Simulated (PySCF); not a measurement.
**C6H18GaP (Ga(PH3)Et3): density, localisation and related maps**

Input file:

```
{"job": {"kind": "uv", "xc": "PBE0", "basis": "def2-SVPD", "ip": false, "nstates": 15}, "charge": 0, "multiplicity": 1}
Ga     0.013593    -0.010774    -0.601121
P     -0.003689     0.016033     2.033784
H     -1.076622     0.636159     2.727636
H      1.055662     0.640959     2.744253
H     -0.006089    -1.208105     2.753715
C      2.001985    -0.047625    -0.812289
C      2.696128    -1.235725    -0.154975
H      2.424909     0.902026    -0.440511
H      2.206359    -0.049118    -1.898471
H      3.785680    -1.251803    -0.332004
H      2.558663    -1.238140     0.941354
H      2.296806    -2.196267    -0.519403
C     -0.951732     1.722808    -0.847053
C     -0.262695     2.934198    -0.227987
H     -1.979797     1.622212    -0.456967
H     -1.070906     1.875064    -1.935219
H     -0.805210     3.878751    -0.407613
H     -0.162287     2.836056     0.867989
H      0.758333     3.069149    -0.620854
C     -1.010079    -1.714152    -0.820018
C     -2.406998    -1.707447    -0.207568
H     -0.415687    -2.553780    -0.419182
H     -1.079741    -1.903820    -1.906998
H     -2.963209    -2.643502    -0.389680
H     -2.375541    -1.571596     0.888443
H     -3.023752    -0.884389    -0.604105
```

Launched as:

```sh
OMP_NUM_THREADS=2 python probes_run.py task.json out
```

Geometry: PBE0-D3(BJ)/def2-SVP.

The calculation used PBE0/def2-SVPD, SCF density, gas phase in PySCF 2.14.0.

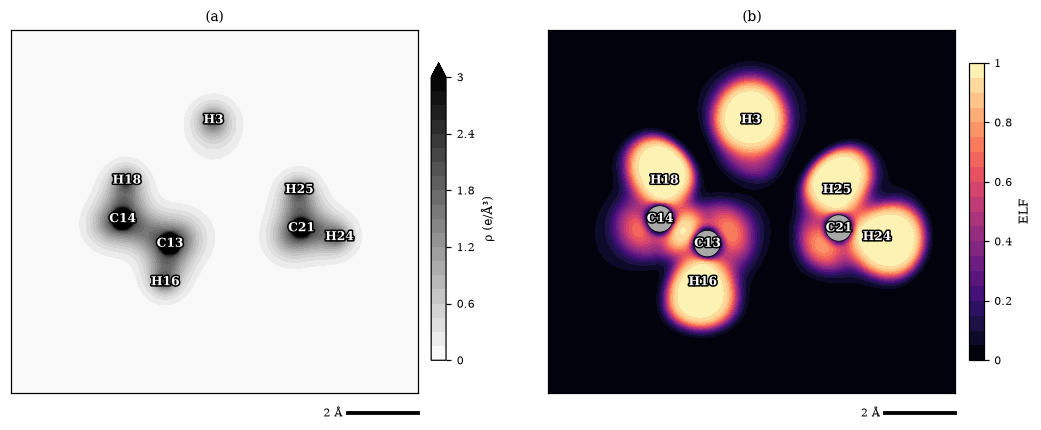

Figure 1. (a) total electron density; (b) electron localisation function on the plane of atoms C13, C14 and H18. Grey discs cover the atomic cores in the ELF map.

> What do the fields say about this system?

Atoms in the plane: H and C.
C–C (1.52 Å): ρ at the midpoint is about 1.6 e/Å³; the ELF peaks at about 0.95 between the atoms; localised, covalent bonding.
C–H (1.11 Å): the density is about 1.8 e/Å³ at the midpoint; the ELF climbs to about 1 towards the hydrogen, as it does in any bond to H: a covalent bond by its length.

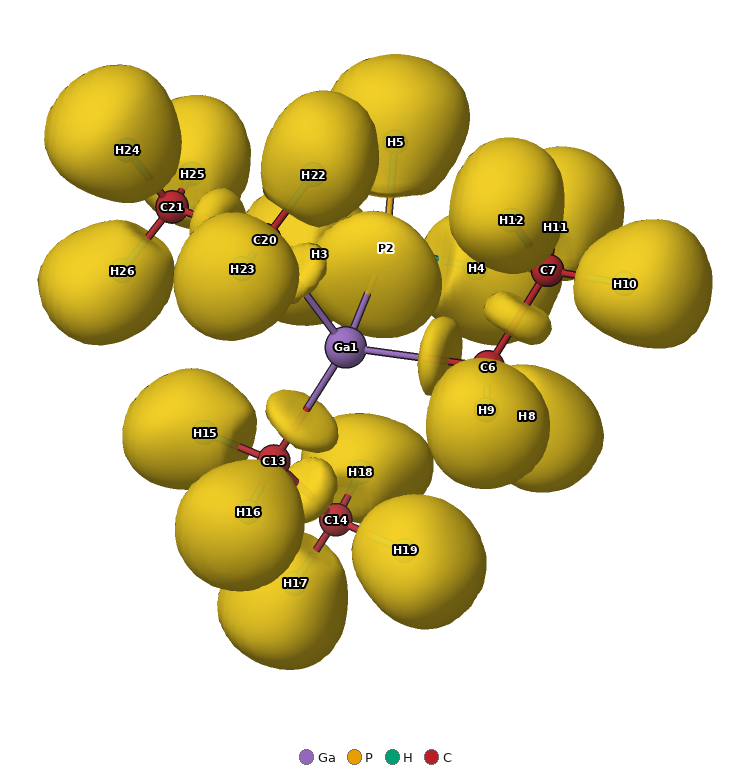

Figure 2. Isosurface of the electron localisation function at 0.8 (yellow), seen at a tilt. Core shells and regions of very low density are left out.

> What do the ELF domains correspond to?

At this value the surface marks out three regions between bonded C–C atoms (shared pairs), 18 regions around hydrogen nuclei, three lobes of the valence shell of C pointing towards Ga (polar bonds) and one lobe of the valence shell of P pointing towards Ga (polar bonds). Profiles from the grid: C–Ga (2.00 Å): the ELF peaks at about 0.95 in the valence shell of C, 0.7 Å from its nucleus, and is about 0.60 at the midpoint.

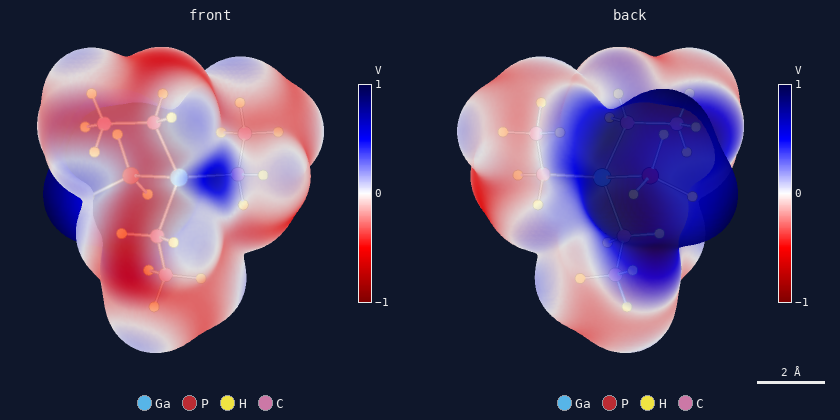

Figure 3. The molecular electrostatic potential painted on the density surface at 0.001 e/bohr³, seen from the front and from behind; the colour scale runs from red (negative) to blue (positive).

> Describe the electrostatic potential map.

The most negative region (about −0.5 V) lies over C6, C13 and C20, the most positive (about +1.0 V) over P2, H3, H4 and H5.

> What dipole moment does the calculation give?

Its dipole moment is 2.66 D.

The TDDFT PBE0/def2-SVPD run behind this (26 atoms in its input) needed 2.5 min (wall time) on 2 threads of Intel Xeon Platinum 8259CL, with a peak memory of 2 GiB. The host was shared with other jobs, which can slow a run.
